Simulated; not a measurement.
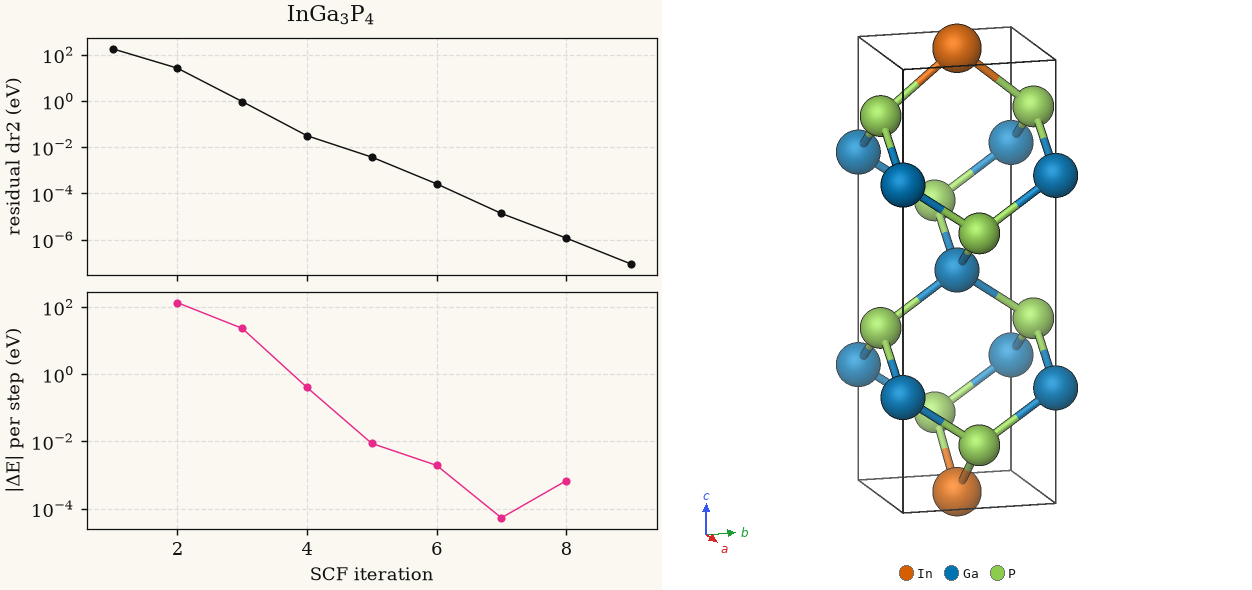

Beside the plot: the structure in its conventional cell.

The plot shows the SCF iterations of a calculation: density residual dr2, step-to-step change of the Harris–Foulkes energy. Energy differences below 3 × 10⁻⁶ eV aren't drawn. The starting density is a sum of atomic densities corrected by a trained network.

InGa3P4 (8 atoms in the cell), run with an electronic-structure code.

```
crystal:
  lattice:
    - [3.7965490761, 0.0, 0.0]
    - [0.0, 3.7965490761, 0.0]
    - [0.0, 0.0, 10.8364961528]
  atoms:
    - { symbol: In, position: [0.5, 0.5, 0.0] }
    - { symbol: Ga, position: [0.0, 0.0, 0.7396255] }
    - { symbol: Ga, position: [0.0, 0.0, 0.2603745] }
    - { symbol: Ga, position: [0.5, 0.5, 0.5] }
    - { symbol: P, position: [0.5, 0.0, 0.858077061] }
    - { symbol: P, position: [0.0, 0.5, 0.141922939] }
    - { symbol: P, position: [0.5, 0.0, 0.3802489951] }
    - { symbol: P, position: [0.0, 0.5, 0.6197510049] }
basis:
  ecutwfc: "120 eV"
kpoints:
  mp_grid: { grid: [8, 8, 4] }
hamiltonian:
  xc: pbe
scf:
  occupations: { method: gaussian, width: 0.02 }
  max_iter: 100
output:
  forces: true
  eigenvalues: true
  stress: true
```

Run as:
```bash
dft run input.yaml --threads 4 --pin off --max-ram 8192MiB --backend cpu --events-out ev --progress --plain --runs-dir out
```

Q: Was self-consistency reached?

A: Converged, in 9 iterations. The residual falls at every step. From the first spectrum the program read the system as an insulator and chose the Resta preconditioner.

Q: Read the residual at the first and at the last step drawn.

A: It starts near 200 and ends near 9 × 10⁻⁸ eV.

Q: Is anything amiss with this input?

A: The input holds a fault (a cutoff far too low). The SCF closed all the same, which doesn't make the results meaningful for the real system.

Cost: the run behind this (8 atoms in its input) needed 1.7 s (wall time) on 4 threads of Arm Neoverse V2, with a peak memory of 0.33 GiB. The host was shared, and the program was a development build.
